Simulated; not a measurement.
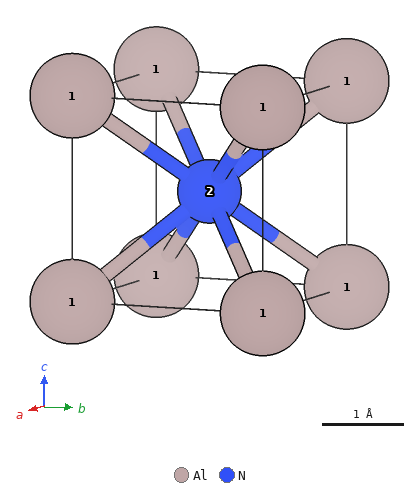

Figure 1. The structure as given in the input (ball-and-stick view of the cell of the calculation, seen slightly off an axis; atoms are numbered from 1 in the order of the input). Near neighbours in the crystal (not all of them lie inside the picture): Al has 8 N at 2.24 Å; N has 8 Al at 2.24 Å.

AlN: single-point calculation

AlN (Pm-3m, 2 atoms in the cell), set up with DFT, r2SCAN, plane waves, PAW.

The structure was built on a prototype by a generator. The geometry comes from this level: r2SCAN.

### Input
```yaml
crystal:
  lattice:
    - [2.5854596279, 0.0, 0.0]
    - [0.0, 2.5854596279, 0.0]
    - [0.0, 0.0, 2.5854596279]
  atoms:
    - { symbol: Al, position: [0.0, 0.0, 0.0] }
    - { symbol: "N", position: [0.5, 0.5, 0.5] }
kpoints:
  mp_grid: { grid: [6, 6, 6] }
hamiltonian:
  xc: r2scan
scf:
  occupations: { method: fermi_dirac, width: 0.02 }
  n_extra_bands: 4
  mixing: { beta: -0.3 }
  max_iter: 60
output:
  forces: true
  stress: true
  eigenvalues: true
```

Command:
```bash
dft run input.yaml --threads 4 --pin off --max-ram 3686MiB --backend cpu --events-out ev --progress --plain --runs-dir out
```

### What the program printed
```
Error: invalid value for `scf.mixing.beta`: must be finite and in (0, 1]; got -0.3
```

### Outcome

- outcome: refused by the program
- space group (tolerance 0.01 Å): Pm-3m (221)
- hardware: 4 CPU threads, shared host

### What went wrong

Some settings of this run were drawn to be unusual or wrong. The program refused the input: “invalid value for `scf.mixing.beta`: must be finite and in (0, 1]; got -0.3”

Cost: the run behind this (2 atoms in its input) lasted 0.02 s of wall time on 4 threads (processor not recorded). The program was a development build.
